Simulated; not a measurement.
# Calculations on C2H3NO

**1. Relaxation**

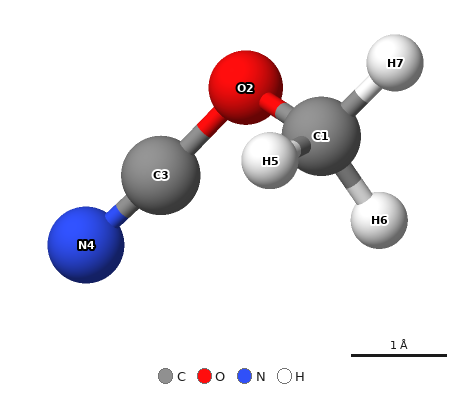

This is the input geometry for a relaxation of C₂H₃NO. The picture is a ball-and-stick view, seen from a free direction.

The run was meant to prepare an end point of a later path (torsion) calculation, from a guessed geometry; whether the relaxed structure still is that end point isn't judged here.

Computed with RKS B3LYP-D4/STO-3G.

The input:
```yaml
crystal:
  periodic: [false, false, false]
  atoms:
    - { symbol: C, position_ang: [-0.2512, 0.6446, -0.2751] }
    - { symbol: O, position_ang: [0.9197, -0.0144, -0.1264] }
    - { symbol: C, position_ang: [0.6571, -1.1858, 0.4369] }
    - { symbol: "N", position_ang: [0.5477, -2.1986, 0.9499] }
    - { symbol: H, position_ang: [-0.9857, 0.1296, -0.9546] }
    - { symbol: H, position_ang: [-0.7712, 0.9034, 0.6813] }
    - { symbol: H, position_ang: [-0.0552, 1.6531, -0.7578] }
basis:
  gaussian: { orbitals: STO-3G }
hamiltonian:
  xc: b3lyp
  dispersion: d4
relax:
  f_tol: 0.015
  max_steps: 40
output:
  orbitals: {}
```

Launched with:
```bash
dft run input.yaml --threads 1 --pin off --max-ram 2048MiB --backend cpu --events-out ev --progress --plain --runs-dir out
```

What does the optimiser find from here?

Answer. N4 moves most after the best rigid fit: 0.13 Å. By element the largest moves are N 0.13 Å, C 0.11 Å, H 0.06 Å, O 0.04 Å. Some distances before and after: C1–O2 1.352 → 1.497 Å, C3–N4 1.141 → 1.205 Å, O2–C3 1.326 → 1.373 Å, C1–H7 1.135 → 1.106 Å. Among the angles between lasting bonds that change: H6–C1–H7 103.8° → 109.9°, H5–C1–H7 105.2° → 109.9°, O2–C1–H7 109.3° → 105.2°. After 6 geometry steps the energy has fallen by 19.0 kcal/mol. The largest force component goes from 8.1 to 0.0053 eV/Å.

History of the run:

| step | E − E(0), kcal/mol | largest force component, eV/Å |
| --- | --- | --- |
| 0 | 0.00 | 8.1087 |
| 1 | -17.10 | 2.2719 |
| 2 | -18.88 | 0.5876 |
| 3 | -18.97 | 0.3131 |
| 4 | -19.03 | 0.0635 |
| 5 | -19.04 | 0.0243 |
| 6 | -19.04 | 0.0053 |

Final geometry:

```xyz
7

C    -0.3233    0.7278   -0.3051
O     0.9580   -0.0257   -0.1246
C     0.6969   -1.2347    0.4712
N     0.5920   -2.3184    0.9884
H    -1.0221    0.1718   -0.9623
H    -0.8064    0.9301    0.6721
H    -0.0338    1.6810   -0.7855
```

The end point in the same view:

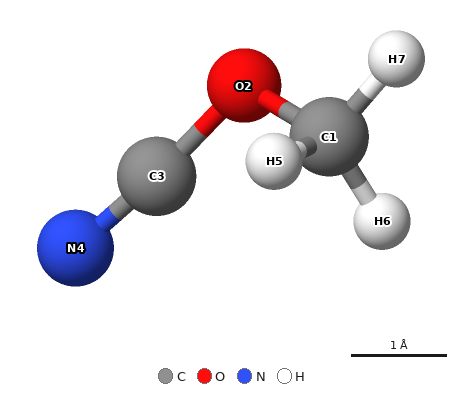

Limits of the set-up: STO-3G is a minimal basis, so the numbers are rough.

**2. Relaxation**

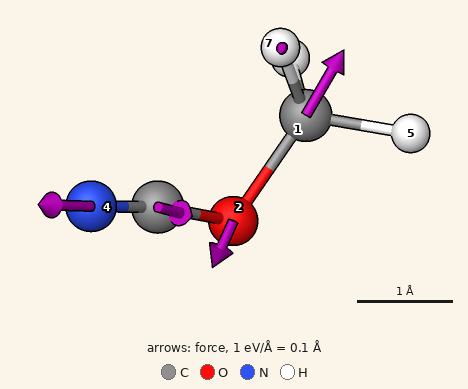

Starting geometry of C₂H₃NO with the computed forces as purple arrows. The picture is a ball-and-stick view, seen from a free direction.

The run was meant to prepare an end point of a later path (torsion) calculation, from a guessed geometry; whether the relaxed structure still is that end point isn't judged here.

Level of theory: RKS B3LYP-D4/STO-3G.

Input file:
```yaml
crystal:
  periodic: [false, false, false]
  atoms:
    - { symbol: C, position_ang: [-0.2512, 0.6446, -0.2751] }
    - { symbol: O, position_ang: [0.9197, -0.0144, -0.1264] }
    - { symbol: C, position_ang: [1.88486, 0.76159, -0.60048] }
    - { symbol: "N", position_ang: [2.78318, 1.33037, -1.01329] }
    - { symbol: H, position_ang: [-0.9857, 0.1296, -0.9546] }
    - { symbol: H, position_ang: [-0.7712, 0.9034, 0.6813] }
    - { symbol: H, position_ang: [-0.0552, 1.6531, -0.7578] }
basis:
  gaussian: { orbitals: STO-3G }
hamiltonian:
  xc: b3lyp
  dispersion: d4
relax:
  f_tol: 0.015
  max_steps: 40
```

Command:
```bash
dft run input.yaml --threads 1 --pin off --max-ram 2048MiB --backend cpu --events-out ev --progress --plain --runs-dir out
```

Question: Is this structure relaxed? If not, where do the atoms go?

Answer: It isn't relaxed: the largest force vector, on N4, is 9.16 eV/Å. The final displacements have little in common with the starting forces (cosine between the two patterns 0.03). The atom that moves furthest after the best rigid fit is O2 (0.60 Å). By element the largest moves are O 0.60 Å, N 0.58 Å, H 0.52 Å, C 0.16 Å. Some distances before and after: C1–O2 1.352 → 1.497 Å, C3–N4 1.141 → 1.206 Å, O2–C3 1.326 → 1.373 Å, C1–H7 1.135 → 1.109 Å. Bond angles that change, for instance: O2–C1–H5 114.1° → 105.2°, H6–C1–H7 103.8° → 109.8°, H5–C1–H7 105.2° → 109.9°. Among other motions, groups turn about C1–O2 by about 60°. After 13 accepted moves (14 points after the start) the energy has fallen by 1.013 eV. The largest force component goes from 7.2 to 0.0012 eV/Å. The line search rejected the trial step at point 9 of the run, counted from 0.

Limits of the set-up: STO-3G is a minimal basis, so the numbers are rough.

**3. Path**

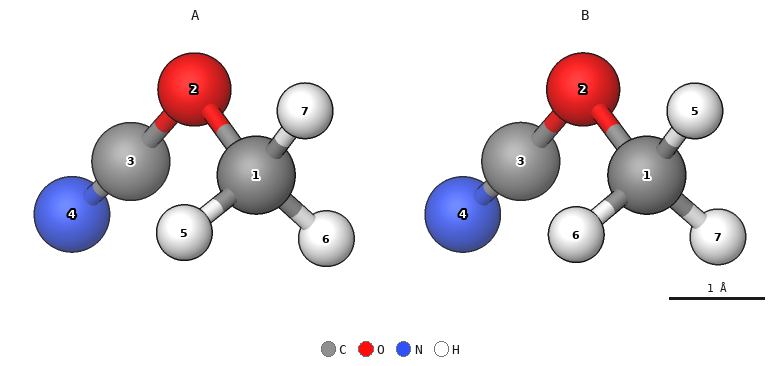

The two relaxed end points of a path for C2H3NO. The picture is a ball-and-stick view, seen from a free direction.

The calculation used RKS B3LYP-D4/STO-3G.

Settings: 5 movable images; climbing image; force threshold 0.05 eV/Å; iteration limit 60.

Start:
```xyz
7

C    -0.3233    0.7278   -0.3052
O     0.9580   -0.0257   -0.1245
C     0.6968   -1.2347    0.4713
N     0.5918   -2.3184    0.9886
H    -1.0220    0.1718   -0.9624
H    -0.8065    0.9301    0.6720
H    -0.0336    1.6810   -0.7856
```

End:
```xyz
7

C    -0.4009    0.6687   -0.3457
O     0.0116   -0.7444   -0.6204
C     0.6879   -1.2414    0.4663
N     1.2937   -1.7838    1.3562
H    -0.9314    0.9983   -1.2585
H    -1.0835    0.7207    0.5264
H     0.4837    1.3138   -0.1701
```

Predict the minimum-energy path and its barrier.

Answer. The two ends have the same energy, and the highest point, image 3, lies 6.1 kJ/mol above the start. The motion is a rotation about the C1–O2 bond by about 120°. No bond forms or breaks between the ends. Among the angles between lasting bonds that change up to the highest image: O2–C1–H5 111.0° → 107.6°, O2–C1–H7 105.2° → 107.6°. The band is converged. At the top, the vibrational analysis gives one imaginary mode (168i cm⁻¹), as a transition state must have.

Energies of the converged images:

| image | path (Å) | E (kJ/mol) |
| --- | --- | --- |
| 0 | 0.00 | 0.0 |
| 1 | 0.38 | 1.4 |
| 2 | 0.77 | 4.5 |
| 3 | 1.15 | 6.1 |
| 4 | 1.54 | 4.5 |
| 5 | 1.93 | 1.4 |
| 6 | 2.32 | 0.0 |

The geometry at the top of the path:

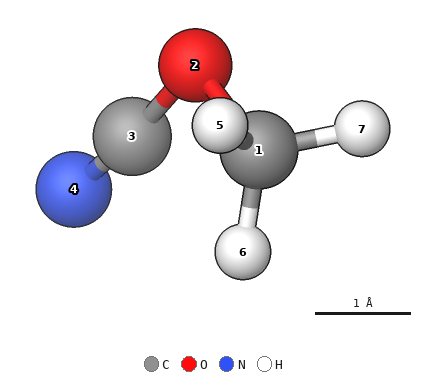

Limits of the set-up: STO-3G is a minimal basis, so the numbers are rough.

Cost: 55 s on 1 thread of Intel(R) Xeon(R) 6975P-C (Granite Rapids), on a shared host, peak memory 0.1 GiB.
